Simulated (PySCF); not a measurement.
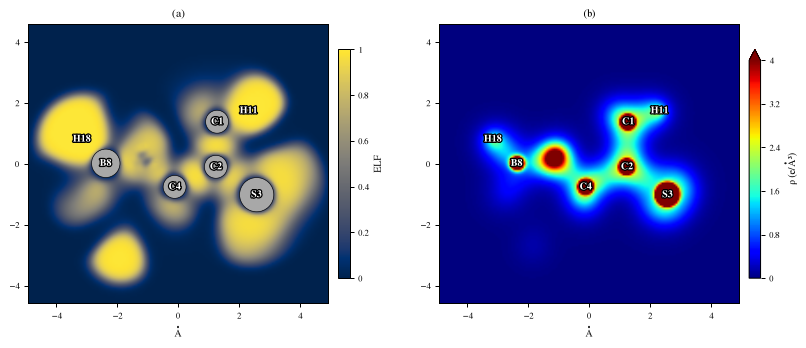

Figure. C5H9BO2S. (a) ELF; (b) electron density on the plane of atoms C1, C2 and C4. Grey discs cover the atomic cores in the ELF map.

Geometry: GFN2-xTB.

All numbers below come from PBE0/pcSseg-1, SCF density, gas phase, non-relativistic (PySCF 2.14.0).

```xyz
18

C    -2.3854    0.8251   -0.4737
C    -1.6446   -0.3165    0.1112
S    -2.2396   -1.2267    1.3165
C    -0.2710   -0.6079   -0.4366
C     0.7975   -0.2199    0.6022
C     2.1783   -0.4221   -0.0165
O     2.2929    0.2409   -1.2596
B     1.1917    0.4666   -2.0017
O    -0.0585    0.0800   -1.6507
H    -2.5403    0.6438   -1.5380
H    -3.3404    0.9638    0.0254
H    -1.7863    1.7335   -0.4005
H    -0.1948   -1.6897   -0.6277
H     0.6667    0.8350    0.8558
H     0.6814   -0.8243    1.5007
H     2.9563   -0.0163    0.6386
H     2.3727   -1.4909   -0.1714
H     1.3148    1.0320   -3.0151
```

### Interpret the plot.

- Atoms in the plane: C, S, B and H.
- C–C (1.48 Å): ρ at the midpoint is about 1.8 e/Å³; the ELF peaks at about 0.95 between the atoms: a covalent bond.
- C–S (1.62 Å): the density is about 1.6 e/Å³ at the midpoint; the ELF peaks at about 0.90 between the atoms: localised, covalent bonding.
- C–H (1.09 Å): ρ at the midpoint is about 2 e/Å³; the ELF climbs to about 1 towards the hydrogen, as it does in any bond to H: an ordinary covalent bond to hydrogen.
- C–C (1.51 Å): ρ at the midpoint is about 1.8 e/Å³; the ELF peaks at about 0.95 between the atoms (a shared electron pair).
- B–H (1.17 Å): the density is about 1.4 e/Å³ at the midpoint; the ELF climbs to about 1 towards the hydrogen (an ordinary covalent bond to hydrogen).
- The ELF also peaks beside S3 and O9, away from the bonds: lone-pair regions.

The PBE0/pcSseg-1 NMR shielding run behind this (18 atoms in its input) took 94 s on one thread of Arm Neoverse N1, with a peak memory of 0.96 GiB. The host was shared, so the time is rough.
